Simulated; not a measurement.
**C₃H₉Si: geometry relaxation**

System: C₃H₉Si, multiplicity 2.
Method: B3LYP/def2-SVP, UKS.

Figures and captions count atoms from 1; the log counts them from 0 in places.

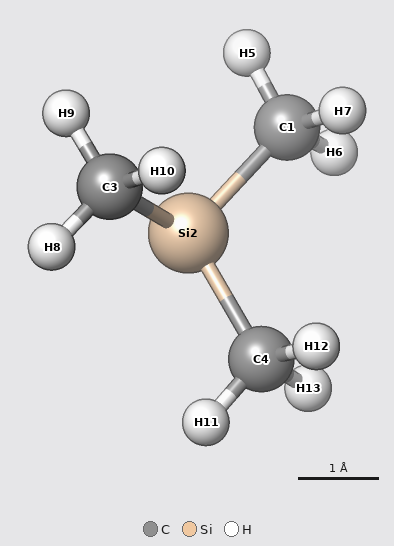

Fig. 1: The structure as given in the input (ball-and-stick view, seen at a tilt; atoms are numbered from 1 in the order of the input). Bond lengths as drawn: C–H 1.09 Å and C–Si 1.88 Å.

### The input
```yaml
crystal:
  periodic: [false, false, false]
  atoms:
    - {symbol: C, position_ang: [-0.369270, 0.858680, -1.626320]}
    - {symbol: Si, position_ang: [-0.000040, 0.000030, 0.000050]}
    - {symbol: C, position_ang: [1.621840, 0.640630, 0.691330]}
    - {symbol: C, position_ang: [0.128820, -1.849550, -0.284830]}
    - {symbol: H, position_ang: [-0.449460, 1.940930, -1.492250]}
    - {symbol: H, position_ang: [-1.311550, 0.505580, -2.054230]}
    - {symbol: H, position_ang: [0.420030, 0.671710, -2.359630]}
    - {symbol: H, position_ang: [1.865720, 0.155310, 1.640370]}
    - {symbol: H, position_ang: [1.576460, 1.718340, 0.870620]}
    - {symbol: H, position_ang: [2.447590, 0.452770, -0.000420]}
    - {symbol: H, position_ang: [0.343320, -2.378710, 0.647710]}
    - {symbol: H, position_ang: [0.928170, -2.085290, -0.992750]}
    - {symbol: H, position_ang: [-0.803640, -2.252680, -0.689400]}
basis:
  gaussian:
    orbitals: def2-SVP
magnetization:
  spin_polarized: true
  initial_magnetization: 1
hamiltonian:
  xc: {name: B3LYP}
relax: {}
```

Hardware: 1 thread of Intel Xeon (Granite Rapids), 32 GiB of memory available, shared host.

Launched with:
```bash
dft run run.yaml --threads 1 --pin off --max-ram 3480MiB --events-out events.jsonl --progress --plain --runs-dir runs
```

### What the program printed
```
The last accepted step is kept in runs//last_step.txt (removed where the run ends without a failure and the disk answers)
Functional definition: B3LYP
  name "B3LYP"
  parameter a0 = 0.2
  parameter ax = 0.72
  parameter ac = 0.81
  exchange = (1 - a0 - ax)*slater_x + ax*b88_x + a0*exact_x
  correlation = (1 - ac)*vwn_rpa_c + ac*lyp_c
1157 factors; integrals over basis functions are off by at most 4.3e-4 eV
mean field evaluation 1: about -11117.5468 eV, gradient 5.2e1 eV
mean field evaluation 2: about -11111.5539 eV, gradient 5.9e1 eV
mean field evaluation 4: about -11130.7705 eV, gradient 1.0e0 eV
mean field evaluation 8: about -11130.7829 eV, gradient 1.1e-2 eV
mean field -11130.78285436 eV, -409.0487251822 hartree, gradient 4.9e-5 eV, S^2 0.751164; 0 other end points of the search recorded, 0 dependent functions left out
the calculation of the forces begins
reference -11130.78309612 eV, -409.0487340666 hartree; 21, 20 occupied and 84, 85 virtual orbitals, 1157 factors
relax step   1: F+E_penalty+E_count = -11130.78285436 eV  Δ(F+E_penalty+E_count) = +0.000e0 eV  max|allowed force component| = 3.158e-1 eV/Å  Δτ_max = 0.0000 Å  (25 SCF iters, accepted)
these checks for a lower state are left out or cut short: starts, cluster_reference, orbital_swaps, neighbouring_geometries, increment
1157 factors; integrals over basis functions are off by at most 4.5e-4 eV
mean field evaluation 16: about -11130.7949 eV, gradient 1.8e0 eV
mean field -11130.81319000 eV, -409.0498399963 hartree, gradient 3.3e-5 eV, S^2 0.751214; 0 other end points of the search recorded, 0 dependent functions left out
the calculation of the forces begins
reference -11130.81343526 eV, -409.0498490096 hartree; 21, 20 occupied and 84, 85 virtual orbitals, 1157 factors
relax step   2: F+E_penalty+E_count = -11130.81319000 eV  Δ(F+E_penalty+E_count) = -3.034e-2 eV  max|allowed force component| = 2.644e-1 eV/Å  Δτ_max = 0.0435 Å  (26 SCF iters, accepted)
these checks for a lower state are left out or cut short: starts, cluster_reference, orbital_swaps, neighbouring_geometries, increment
1157 factors; integrals over basis functions are off by at most 4.5e-4 eV
mean field -11130.81833816 eV, -409.0500291876 hartree, gradient 3.1e-5 eV, S^2 0.751203; 0 other end points of the search recorded, 0 dependent functions left out
the calculation of the forces begins
reference -11130.81858334 eV, -409.0500381978 hartree; 21, 20 occupied and 84, 85 virtual orbitals, 1157 factors
relax step   3: F+E_penalty+E_count = -11130.81833816 eV  Δ(F+E_penalty+E_count) = -5.148e-3 eV  max|allowed force component| = 4.725e-2 eV/Å  Δτ_max = 0.0170 Å  (26 SCF iters, accepted)
these checks for a lower state are left out or cut short: starts, cluster_reference, orbital_swaps, neighbouring_geometries, increment
1157 factors; integrals over basis functions are off by at most 4.5e-4 eV
mean field -11130.81848891 eV, -409.0500347277 hartree, gradient 1.0e-5 eV, S^2 0.751200; 0 other end points of the search recorded, 0 dependent functions left out
the calculation of the forces begins
reference -11130.81873413 eV, -409.0500437395 hartree; 21, 20 occupied and 84, 85 virtual orbitals, 1157 factors
relax step   4: F+E_penalty+E_count = -11130.81848891 eV  Δ(F+E_penalty+E_count) = -1.508e-4 eV  max|allowed force component| = 1.477e-2 eV/Å  Δτ_max = 0.0027 Å  (23 SCF iters, accepted)
these checks for a lower state are left out or cut short: starts, cluster_reference, orbital_swaps, neighbouring_geometries, increment
1157 factors; integrals over basis functions are off by at most 4.5e-4 eV
mean field evaluation 32: about -11130.8125 eV, gradient 9.2e-2 eV
mean field -11130.81850448 eV, -409.0500353000 hartree, gradient 5.3e-5 eV, S^2 0.751199; 0 other end points of the search recorded, 0 dependent functions left out
the calculation of the forces begins
reference -11130.81874966 eV, -409.0500443101 hartree; 21, 20 occupied and 84, 85 virtual orbitals, 1157 factors
relax step   5: F+E_penalty+E_count = -11130.81850448 eV  Δ(F+E_penalty+E_count) = -1.557e-5 eV  max|allowed force component| = 2.779e-3 eV/Å  Δτ_max = 0.0031 Å  (20 SCF iters, accepted)
```

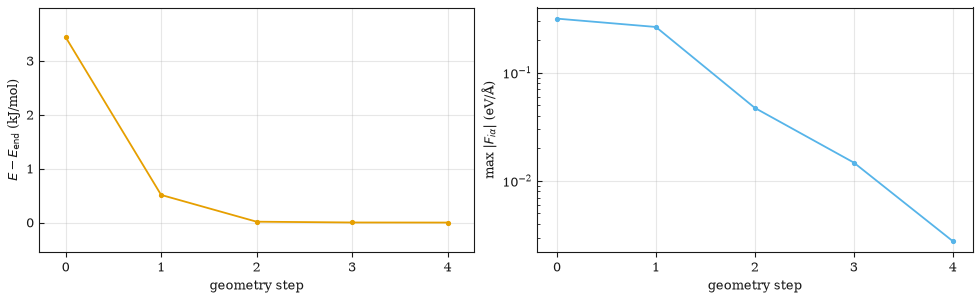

Fig. 2: Progress of the relaxation, step by step (the first geometry is step 0 here and step 1 in the log).

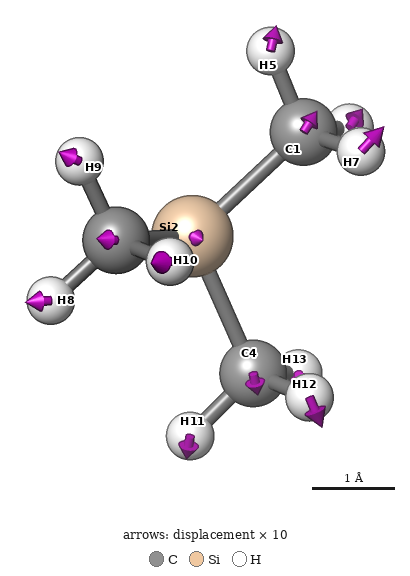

Fig. 3: The starting structure with the displacements as pink arrows, magnified 10 times (ball-and-stick view, seen at a tilt). The two geometries are laid on each other by the best rigid fit. The largest moves after the best rigid fit, 0.043 Å, are those of H7, H10 and H12. By element the largest moves are H 0.043 Å, C 0.032 Å, Si 0.022 Å. Distances before and after: C1–Si2 1.876 → 1.899 Å, C1–H7 1.093 → 1.106 Å, C1–H5 1.093 → 1.102 Å. After 4 geometry steps the energy has fallen by 3.44 kJ/mol. The largest force component goes from 0.32 to 0.0028 eV/Å. (Atoms are counted from 1 in the order of the input.)

```
1157 factors; integrals over basis functions are off by at most 4.5e-4 eV
mean field -11130.81850448 eV, -409.0500353000 hartree, gradient 5.3e-5 eV, S^2 0.751199; 1 other end points of the search recorded, 0 dependent functions left out
the calculation of the forces begins
reference -11130.81874966 eV, -409.0500443101 hartree; 21, 20 occupied and 84, 85 virtual orbitals, 1157 factors
Total energy: -11130.81874966 eV, -409.0500443101 hartree
Atom 0 at    -0.385161     0.876805    -1.647761 Å, force     0.000354    -0.001182     0.002608 eV/Å
Atom 1 at     0.016343    -0.004248    -0.014451 Å, force    -0.001800     0.000531     0.001470 eV/Å
Atom 2 at     1.642264     0.654467     0.711915 Å, force    -0.002586    -0.000904    -0.000785 eV/Å
Atom 3 at     0.122186    -1.881013    -0.282155 Å, force    -0.000444     0.002704     0.000647 eV/Å
Atom 4 at    -0.467939     1.966425    -1.505465 Å, force    -0.000252    -0.001745    -0.002365 eV/Å
Atom 5 at    -1.336456     0.518347    -2.073106 Å, force     0.002002     0.001962    -0.000903 eV/Å
Atom 6 at     0.409153     0.693304    -2.394985 Å, force    -0.002080     0.001500    -0.000599 eV/Å
Atom 7 at     1.880349     0.165096     1.670145 Å, force     0.001354     0.002092    -0.001607 eV/Å
Atom 8 at     1.590273     1.740575     0.890892 Å, force     0.002177    -0.001996     0.000354 eV/Å
Atom 9 at     2.483142     0.466412     0.018727 Å, force     0.000468     0.001208     0.002288 eV/Å
Atom 10 at     0.336585    -2.408855     0.661129 Å, force    -0.000367    -0.000926    -0.002779 eV/Å
Atom 11 at     0.928399    -2.127662    -0.997790 Å, force    -0.001437    -0.001973     0.001002 eV/Å
Atom 12 at    -0.821149    -2.281902    -0.686845 Å, force     0.002611    -0.001271     0.000669 eV/Å
Dipole moment:     0.083847    -0.021239    -0.074039 e Å
```

### Trajectory as extended XYZ (Å, eV, eV/Å), 5 frames, from step=1 to step=5
```
13
Properties=species:S:1:pos:R:3:forces:R:3 step=1 energy=-11130.78285
C    -0.3693    0.8587   -1.6263   -0.2370   0.1253   0.0440
Si    0.0000    0.0000    0.0001   -0.0327   0.0078   0.0289
C     1.6218    0.6406    0.6913   -0.0688   0.1061   0.2407
C     0.1288   -1.8496   -0.2848   -0.1952  -0.1043   0.1574
H    -0.4495    1.9409   -1.4923   -0.0302   0.3004   0.0077
H    -1.3115    0.5056   -2.0542   -0.2564  -0.0765  -0.1399
H     0.4200    0.6717   -2.3596    0.3158  -0.0945  -0.2429
H     1.8657    0.1553    1.6404    0.0908  -0.1150   0.2637
H     1.5765    1.7183    0.8706    0.0157   0.2954   0.0615
H     2.4476    0.4528   -0.0004    0.2792  -0.0895  -0.2863
H     0.3433   -2.3787    0.6477    0.0565  -0.1723   0.2419
H     0.9282   -2.0853   -0.9928    0.3071  -0.0442  -0.2675
H    -0.8036   -2.2527   -0.6894   -0.2449  -0.1389  -0.1092
13
Properties=species:S:1:pos:R:3:forces:R:3 step=2 energy=-11130.81319
C    -0.3845    0.8755   -1.6456    0.0103   0.0160  -0.0566
Si    0.0319   -0.0082   -0.0282   -0.2644   0.0671   0.2337
C     1.6400    0.6536    0.7108    0.0586   0.0105   0.0000
C     0.1220   -1.8784   -0.2817    0.0223  -0.0498  -0.0243
H    -0.4682    1.9631   -1.5043    0.0063   0.0623   0.0272
H    -1.3348    0.5195   -2.0698   -0.0546  -0.0391  -0.0127
H     0.4053    0.6941   -2.3929    0.0736   0.0001  -0.1129
H     1.8782    0.1658    1.6674    0.0004  -0.0450   0.0512
H     1.5880    1.7372    0.8922   -0.0199   0.0653  -0.0034
H     2.4803    0.4688    0.0217    0.1225  -0.0052  -0.0561
H     0.3342   -2.4060    0.6598    0.0200  -0.0123   0.0643
H     0.9252   -2.1279   -0.9944    0.0859  -0.0664  -0.0800
H    -0.8196   -2.2794   -0.6847   -0.0611  -0.0035  -0.0303
13
Properties=species:S:1:pos:R:3:forces:R:3 step=3 energy=-11130.81834
C    -0.3846    0.8762   -1.6471    0.0004   0.0179  -0.0463
Si    0.0194   -0.0050   -0.0172   -0.0334   0.0085   0.0295
C     1.6416    0.6540    0.7112    0.0472   0.0127   0.0082
C     0.1224   -1.8800   -0.2822    0.0122  -0.0458  -0.0149
H    -0.4682    1.9657   -1.5047    0.0015  -0.0009   0.0031
H    -1.3365    0.5186   -2.0718    0.0006  -0.0025   0.0024
H     0.4075    0.6950   -2.3978   -0.0060   0.0000   0.0094
H     1.8794    0.1649    1.6696   -0.0026  -0.0021  -0.0012
H     1.5890    1.7399    0.8918   -0.0029  -0.0004  -0.0021
H     2.4857    0.4686    0.0206   -0.0102   0.0003   0.0046
H     0.3355   -2.4079    0.6614    0.0008   0.0033   0.0010
H     0.9280   -2.1315   -0.9974   -0.0071   0.0056   0.0066
H    -0.8213   -2.2809   -0.6861   -0.0005   0.0035  -0.0005
13
Properties=species:S:1:pos:R:3:forces:R:3 step=4 energy=-11130.81849
C    -0.3851    0.8768   -1.6479   -0.0019   0.0065  -0.0136
Si    0.0174   -0.0045   -0.0154   -0.0024   0.0006   0.0021
C     1.6423    0.6545    0.7118    0.0137   0.0048   0.0046
C     0.1223   -1.8810   -0.2822    0.0020  -0.0148  -0.0032
H    -0.4683    1.9664   -1.5056    0.0002  -0.0016   0.0015
H    -1.3367    0.5188   -2.0729    0.0009  -0.0005   0.0020
H     0.4078    0.6949   -2.3972   -0.0008  -0.0018   0.0060
H     1.8803    0.1653    1.6702   -0.0018  -0.0001  -0.0012
H     1.5901    1.7404    0.8917   -0.0016  -0.0014  -0.0007
H     2.4852    0.4680    0.0204   -0.0062  -0.0014  -0.0002
H     0.3360   -2.4090    0.6612   -0.0004   0.0022  -0.0003
H     0.9280   -2.1308   -0.9975   -0.0022   0.0055   0.0023
H    -0.8212   -2.2820   -0.6864    0.0005   0.0020   0.0007
13
Properties=species:S:1:pos:R:3:forces:R:3 step=5 energy=-11130.81850
C    -0.3852    0.8768   -1.6478    0.0004  -0.0012   0.0026
Si    0.0163   -0.0042   -0.0145   -0.0018   0.0005   0.0015
C     1.6423    0.6545    0.7119   -0.0026  -0.0009  -0.0008
C     0.1222   -1.8810   -0.2822   -0.0004   0.0027   0.0006
H    -0.4679    1.9664   -1.5055   -0.0003  -0.0017  -0.0024
H    -1.3365    0.5183   -2.0731    0.0020   0.0020  -0.0009
H     0.4092    0.6933   -2.3950   -0.0021   0.0015  -0.0006
H     1.8803    0.1651    1.6701    0.0014   0.0021  -0.0016
H     1.5903    1.7406    0.8909    0.0022  -0.0020   0.0004
H     2.4831    0.4664    0.0187    0.0005   0.0012   0.0023
H     0.3366   -2.4089    0.6611   -0.0004  -0.0009  -0.0028
H     0.9284   -2.1277   -0.9978   -0.0014  -0.0020   0.0010
H    -0.8211   -2.2819   -0.6868    0.0026  -0.0013   0.0007
```

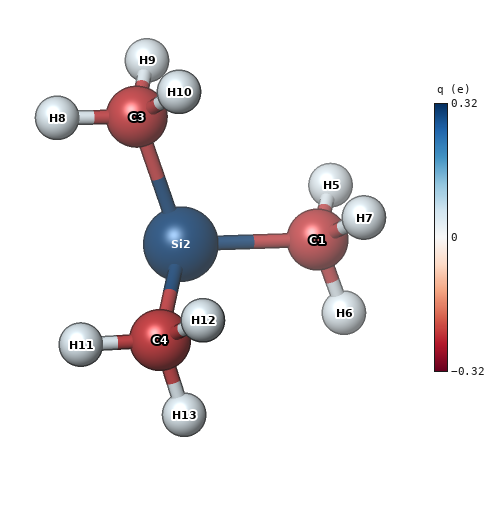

Fig. 4: Mulliken charges, as the colour of each atom (ball-and-stick view, seen at a tilt; atoms are numbered from 1 in the order of the input). By element: C −0.23, Si +0.31 and H +0.04 e.

### Summary

- outcome: converged
- total energy: −409.050044 hartree
- basis functions: 105
- largest force: 0.003 eV/Å
- ⟨S²⟩: 0.751
- SCF solution under orbital rotations: stable
- dipole moment: 0.55 D
- wall time: 22 s
- peak memory: 0.3 GiB
